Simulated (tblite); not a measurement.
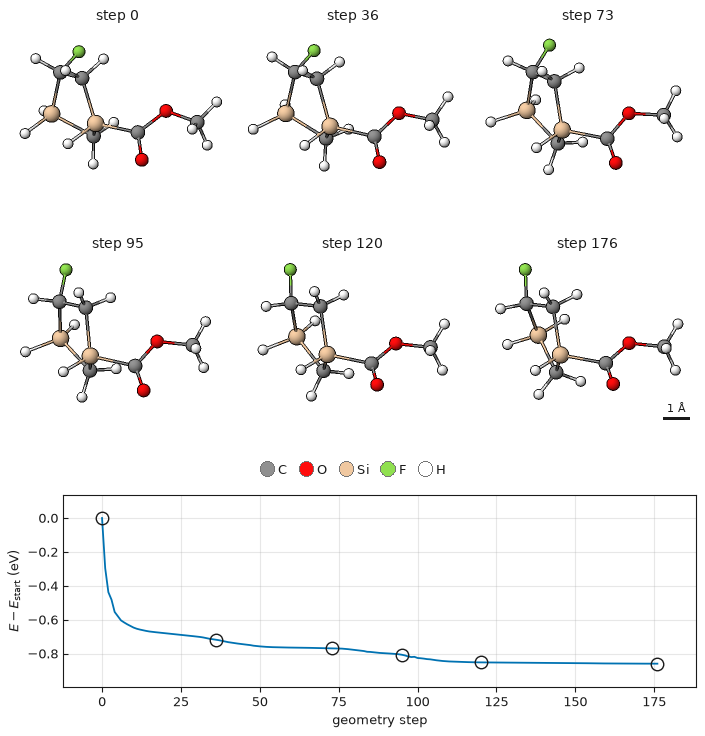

Frames of a relaxation of C5H11FO2Si2, marked on the history of the run. Style: ball-and-stick. Shown from a free direction.

Computed with tblite, GFN2-xTB geometry optimisation, gas phase. 

**Describe the path.**

An H atom moves most after the best rigid fit: 2.11 Å. By element the largest moves are H 2.11 Å, F 1.18 Å, Si 0.79 Å, C 0.55 Å, O 0.48 Å. Among the contacts that change: C–Si 1.825 → 1.915 Å, C–Si 1.851 → 1.924 Å, C–O 1.262 → 1.205 Å, C–O 1.384 → 1.337 Å. Bond angles that change, for instance: O–C–Si 123.0° → 110.5°, Si–C–Si 94.9° → 106.5°, H–C–H 115.2° → 105.9°. Among other motions, torsion angles change about C–Si by about 75°, C–Si by about 60°, C–C by about 55°. The energy falls by 0.859 eV in 176 geometry steps. The run took 3.4 s on 1 thread of Arm Neoverse N1, with other jobs on the host. From step 0 to 36: an H atom moves most (0.53 Å), energy −0.718 eV. From step 36 to 73: an H atom moves most (0.63 Å), energy −0.051 eV. From step 73 to 95: the F atom moves most (0.57 Å), energy −0.038 eV. From step 95 to 120: the F atom moves most (0.44 Å), energy −0.045 eV. From step 120 to 176: an H atom moves most (0.59 Å), energy −0.008 eV.
